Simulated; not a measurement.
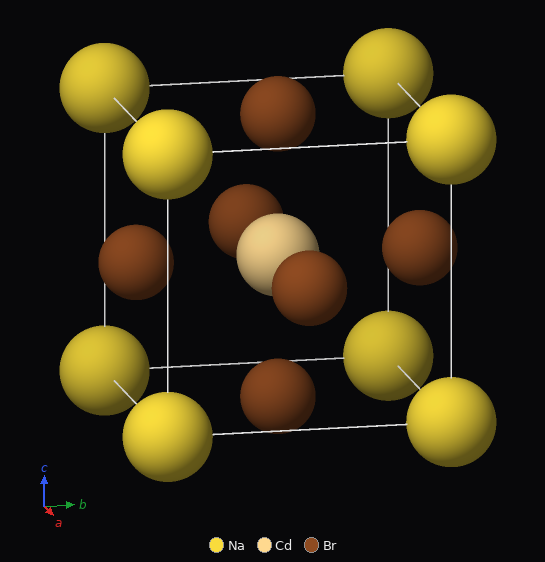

Spheres-only drawing of the structure, looking slightly off an axis. Lines trace the edges of the conventional unit cell.

NaCdBr3, cubic perovskite, space group Pm-3m (No. 221), a = 5.464 Å, b = 5.464 Å, c = 5.464 Å, α = 90.00°, β = 90.00°, γ = 90.00°. It derives from a structure type filled with these elements by a generator (whether the compound takes this form wasn't checked). Earlier steps of the study may have refined or changed the cell and positions. It went into a calculation with the program.

This one geometry was computed with an electronic-structure code (DFT, plane waves, PAW) at three levels of theory: HSE06, r2SCAN and PBE. It was relaxed beforehand with r2SCAN.

How does the band gap change with the level of theory?

PBE: a gap of 0.85 eV, indirect; r2SCAN: a gap of 1.51 eV, indirect; HSE06: a gap of 1.98 eV, indirect.

Collect the results in a table.

| level | cutoff (eV) | k-mesh of the run's cell | gap (eV) | pressure (GPa) |
| --- | --- | --- | --- | --- |
| HSE06 | 420 | 4×4×4 | 1.98 | 0.2 |
| r2SCAN | 500 | 6×6×6 | 1.51 | 0.0 |
| PBE | 420 | 6×6×6 | 0.85 | 0.8 |

Gaps are taken on the k-mesh, the band path or extra points of each run.

Wall time of the runs with 5 atoms in the input: PBE single point, 3.8 s; r2SCAN single point, 8.6 s; HSE06 single point, 92 s. They ran on 2 threads of Arm Neoverse V1. The times give a sense of scale, and aren't a controlled comparison. The hosts were shared, and the program was a development build.
